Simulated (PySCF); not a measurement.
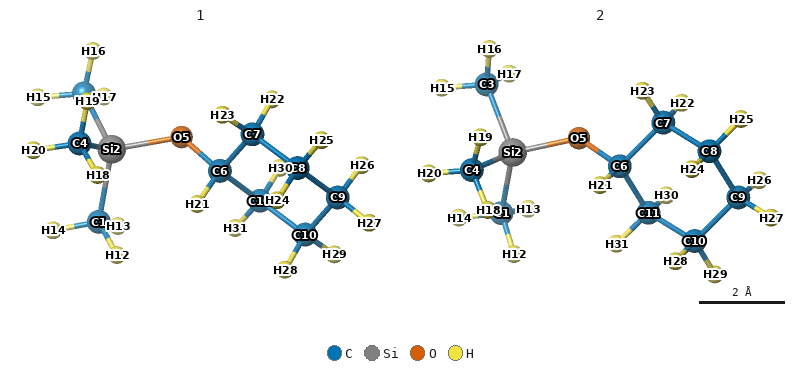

Two geometries of C₉H₂₀OSi, drawn at one scale. One is the start of a relaxation, the other its converged end. A ball-and-stick model, seen at a tilt.

Computed with PBE0-D3(BJ)/def2-SVP geometry optimisation, gas phase in PySCF 2.14.0, density-fitted response routines. 

**Which of the two is the end point?**

Structure 1 is the relaxed one. The start comes from GFN2-xTB. Its atoms were then displaced at random by about 0.01 Å. After 14 geometry steps the energy has fallen by 38.8 kJ/mol. The largest move after the best rigid fit is that of H31, 0.95 Å. By element the largest moves are H 0.95 Å, C 0.66 Å, O 0.17 Å, Si 0.08 Å. Near-neighbour distances that change, for instance: C4–H20 1.029 → 1.102 Å, Si2–O5 1.626 → 1.678 Å, C1–H14 1.051 → 1.102 Å, Si2–C4 1.926 → 1.878 Å. Bond angles that change, for instance: Si2–O5–C6 130.9° → 124.5°, C1–Si2–O5 113.4° → 109.8°, H13–C1–H14 111.2° → 107.9°. Among other motions, torsion angles change about O5–C6 by about 25°.

The PBE0-D3(BJ)/def2-SVP geometry optimisation behind this (31 atoms in its input) took 8.1 min (wall time) on 2 threads of Intel Xeon Platinum 8259CL, with a peak memory of 1.6 GiB. The host was shared with other jobs, which can slow a run.
